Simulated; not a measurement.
# Calculations on BSiNH6Cl2

Part 1: Relaxation

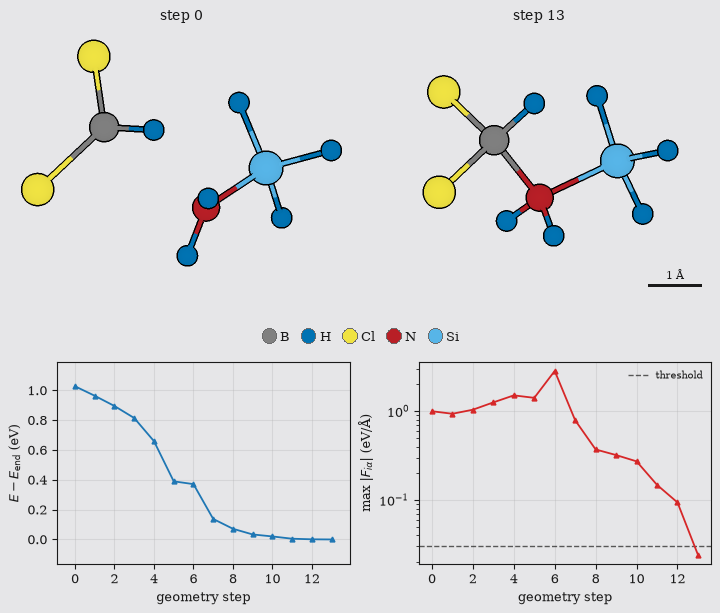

First and last geometry of a relaxation of BSiNH6Cl2, with the history of the run. Style: ball-and-stick. Shown at a tilt.

The run was meant to prepare an end point of a later path (reaction) calculation, from a guessed geometry; whether the relaxed structure still is that end point isn't judged here.

The calculation used an electronic-structure code, RKS B3LYP-D4/6-31G*. (no spin polarisation; force threshold 0.03 eV/Å; at most 50 steps)

### Did the run converge, and what did it change?

It converged. The energy falls by 1.028 eV in 13 geometry steps. Largest force component: 1 eV/Å at the start, 0.024 eV/Å at the end. An H atom moves most after the best rigid fit: 1.10 Å. By element the largest moves are H 1.10 Å, Cl 1.07 Å, B 0.75 Å, N 0.49 Å, Si 0.31 Å. Some distances before and after: B–N 2.742 → 1.639 Å, B–Si 3.894 → 2.910 Å, B–Cl 1.755 → 1.858 Å, N–Si 1.746 → 1.838 Å. New bonds form, among them: B–N (2.74 → 1.64 Å). Bond angles that change, for instance: Si–N–H 120.1° → 110.3°, H–N–Si 120.9° → 112.6°, H–B–Cl 119.9° → 112.3°.

| step | E − E(0), eV | largest force component, eV/Å |
| --- | --- | --- |
| 0 | 0.0000 | 0.9994 |
| 1 | -0.0638 | 0.9360 |
| 2 | -0.1325 | 1.0399 |
| 3 | -0.2131 | 1.2574 |
| 4 | -0.3683 | 1.5086 |
| 5 | -0.6379 | 1.4147 |
| 6 | -0.6566 | 2.8430 |
| 7 | -0.8902 | 0.7898 |
| 8 | -0.9562 | 0.3708 |
| 9 | -0.9942 | 0.3205 |
| 10 | -1.0076 | 0.2723 |
| 11 | -1.0229 | 0.1479 |
| 12 | -1.0268 | 0.0937 |
| 13 | -1.0278 | 0.0241 |

Part 2: Relaxation

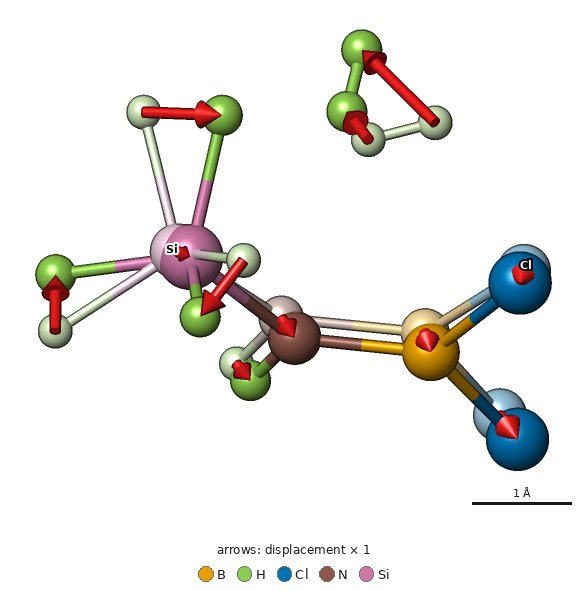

This is a relaxation of BSiNH₆Cl₂. The starting structure is drawn faded, the final one solid; red arrows show the displacements, at their true length. The two geometries are superimposed by the best rigid fit.

Style: ball-and-stick. Shown at a tilt.

The run was meant to prepare an end point of a later path (reaction) calculation, from a guessed geometry; whether the relaxed structure still is that end point isn't judged here.

Computed with RKS B3LYP-D4/6-31G* in the program.

Input
```yaml
crystal:
  periodic: [false, false, false]
  atoms:
    - { symbol: B, position_ang: [0.213018, -0.629474, -0.190321] }
    - { symbol: H, position_ang: [-0.719283, 0.733606, 1.553871] }
    - { symbol: Cl, position_ang: [1.655455, 0.392504, -0.200743] }
    - { symbol: Cl, position_ang: [-1.118697, -0.277135, -1.312696] }
    - { symbol: "N", position_ang: [0.096939, -1.778816, 0.723227] }
    - { symbol: H, position_ang: [-0.754417, -2.314939, 0.578049] }
    - { symbol: Si, position_ang: [1.256437, -2.446147, 1.866998] }
    - { symbol: H, position_ang: [1.06452, -3.922958, 1.858469] }
    - { symbol: H, position_ang: [2.631354, -2.09413, 1.432979] }
    - { symbol: H, position_ang: [1.0218, -1.94023, 3.250951] }
    - { symbol: H, position_ang: [-0.721626, 0.062719, 1.776216] }
basis:
  gaussian: { orbitals: "6-31G*" }
hamiltonian:
  xc: b3lyp
  dispersion: d4
relax:
  f_tol: 0.03
  max_steps: 50
```

Command:
```bash
dft run input.yaml --threads 2 --pin off --max-ram 3072MiB --backend cpu --events-out ev --progress --plain --runs-dir out
```

### Which element moves most?

Hydrogen: up to 1.31 Å, against 0.46 Å for chlorine.

### Describe the change and its energy.

The largest move after the best rigid fit is that of H2, 1.31 Å. Largest moves by element: H 1.31 Å, Cl 0.46 Å, B 0.31 Å, N 0.28 Å, Si 0.15 Å. Some distances before and after: B1–N5 1.473 → 1.398 Å, H2–H11 0.707 → 0.743 Å, N5–Si7 1.760 → 1.772 Å, Si7–H10 1.492 → 1.482 Å. Bond angles that change, for instance: B1–N5–H6 112.9° → 115.5°, B1–N5–Si7 130.3° → 128.0°. Among other motions, groups turn about N5–Si7 by about 30°. Over 28 accepted moves (31 points after the start) the energy falls by 9.12 kcal/mol. The largest force component goes from 1.9 to 0.02 eV/Å. The line search rejected the trial steps at points 11, 12, 22 of the run, counted from 0. The forces were under the threshold at step 21 (counted from 0), but the run went on from there. The run took 61 s on 2 threads of Intel(R) Xeon(R) 6975P-C (Granite Rapids), on a shared host, peak memory 0.25 GiB.

Limits of the set-up: the start holds two separate molecules, 2.3 Å apart at their closest, whose relative position is a soft coordinate.

Part 3: Path

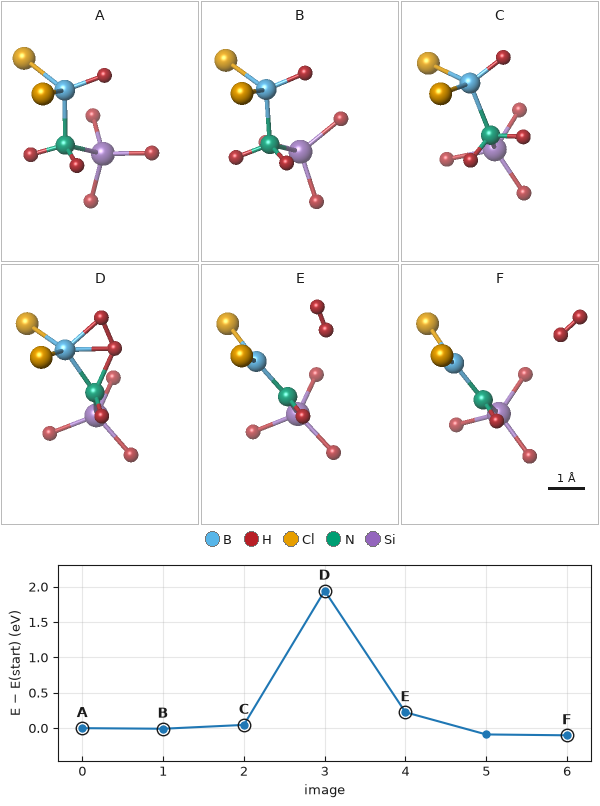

NEB run on BSiNH6Cl2. Images are numbered from 0 (start) to 6 (end). Frames A to F are images 0, 1, 2, 3, 4, 6. Style: ball-and-stick. Shown from a free direction.

Theory: RKS B3LYP-D4/6-31G*. Run with 5 movable images; climbing image; force threshold 0.03 eV/Å; iteration limit 60; starting path through a guess of the saddle point.

Q: Read off the barrier and say what moves.

A: Forward barrier 1.94 eV, backward barrier 2.05 eV, with image 3 at the top; the reaction energy is −0.10 eV. Breaking: B–H (1.20 → 3.80 Å), H–N (1.03 → 2.90 Å). Forming: H–H (2.68 → 0.74 Å). The band is converged. At the top, the vibrational analysis gives one imaginary mode (1493i cm⁻¹), as a transition state must have.

Cost: 3.5 min on 2 threads of Intel(R) Xeon(R) 6975P-C (Granite Rapids), on a shared host, peak memory 0.25 GiB.
